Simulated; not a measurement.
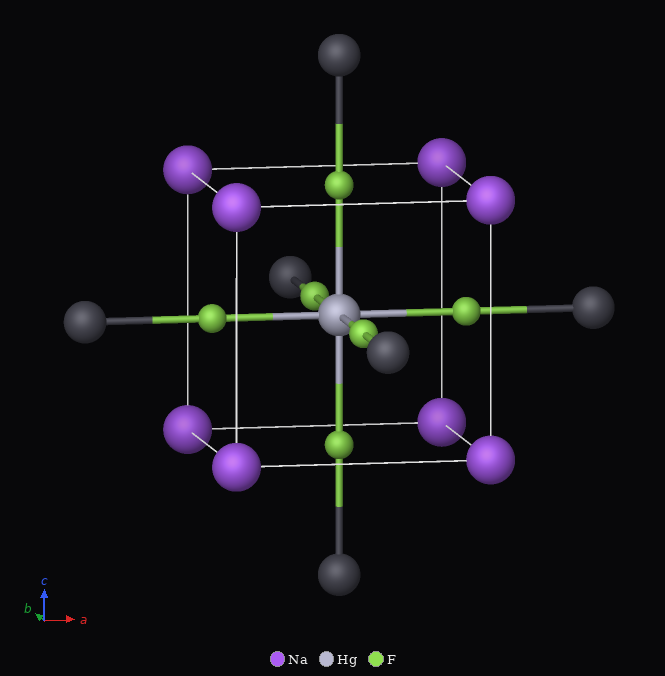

Drawn in the ball-and-stick manner and seen slightly off an axis. The wireframe shows the unit cell. Atoms of adjacent cells appear where they bond to atoms in the box, in fainter colours.

NaHgF3, a = 4.499 Å, b = 4.499 Å, c = 4.566 Å, α = 90.00°, β = 90.00°, γ = 90.00°. Strictly the space group is P4/mmm (No. 123, within 0.01 Å). It is a distorted form of a primitive cubic structure, space group Pm-3m (No. 221) within 0.25 Å: cubic perovskite. Source of the structure: a structure type filled with these elements by a generator (whether the compound takes this form wasn't checked). The cell was then strained or its atoms displaced on purpose. It was run through an electronic-structure code as a DFT input.

This one geometry was computed with an electronic-structure code (DFT, plane waves, PAW) at three levels of theory: PBE, HSE06 and r2SCAN. It was relaxed with r2SCAN and then strained.

Which level gives the highest pressure at this volume, and what does that say about its equilibrium volume?

Answer. Highest: PBE (1.5 GPa), which points to the largest equilibrium volume. Lowest, with the smallest volume: HSE06 (-0.4 GPa) and r2SCAN (-0.9 GPa). Levels within 0.5 GPa of each other can't be told apart.

How does the band gap change with the level of theory?

Answer. PBE: a gap of 0.30 eV, indirect; r2SCAN: a gap of 0.85 eV, indirect; HSE06: a gap of 2.01 eV, indirect.

Collect the results in a table.

Answer.
| level | cutoff (eV) | k-mesh of the run's cell | gap (eV) | pressure (GPa) |
| --- | --- | --- | --- | --- |
| PBE | 420 | 6×6×6 | 0.30 | 1.5 |
| HSE06 | 420 | 4×4×4 | 2.01 | -0.4 |
| r2SCAN | 500 | 6×6×6 | 0.85 | -0.9 |

Gaps are taken on the k-mesh, the band path or extra points of each run.

Wall times with 5 atoms in the input: PBE single point, 3 s; r2SCAN single point, 7.2 s; HSE06 single point, 60 s. They ran on 4 threads of AMD EPYC (Zen 3). Launch command: `dft run input.yaml --threads 4 --pin off --max-ram 4608MiB --backend cpu --events-out ev --progress --plain --runs-dir out`. This isn't a like-for-like benchmark. The hosts were shared, and the program was a development build.
